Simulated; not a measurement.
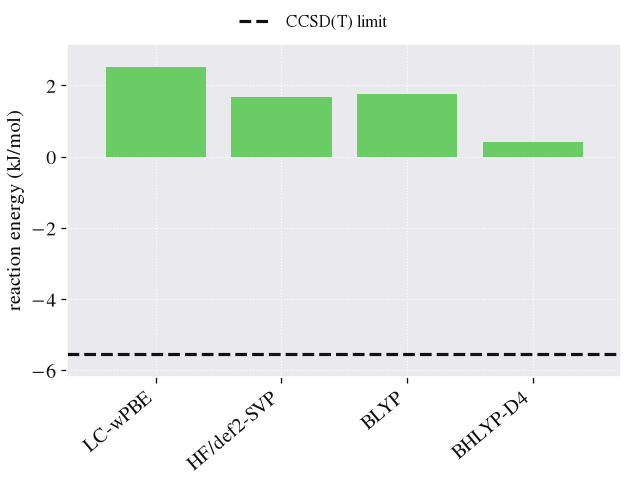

Electronic reaction energy of AlH₂O₂F ([OH][Al]([OH])[F]) + GeHOF ([OH][Ge][F]) [singlet] → AlHOF₂ ([OH][Al]([F])[F]) + GeH₂O₂ ([OH][Ge][OH]) [singlet] (SMILES in brackets) at several levels (functionals in def2-TZVPP unless a basis is named), isolated molecules at PBE0-D4 triple-zeta geometries, minima by their frequencies, no zero-point or thermal terms. The line is frozen-core CCSD(T) at the basis limit (MP2 extrapolated from triple and quadruple zeta, plus CCSD(T) less MP2 in a smaller set). No dispersion term is added to LC-wPBE and BLYP. The distance of HF/def2-SVP to the limit includes basis error.

### What range do the values span, the line included?

From −5.5 kJ/mol (CCSD(T) limit) to 2.5 kJ/mol (LC-wPBE).

### Which level comes closest to the line (CCSD(T) limit), and which misses most?

Closest BHLYP-D4 (0.4 kJ/mol), against −5.5 kJ/mol; farthest LC-wPBE (2.5 kJ/mol).

Note: no scalar relativity up to krypton; outer-core shells are correlated without core-valence functions, which makes the correlated values less sure.
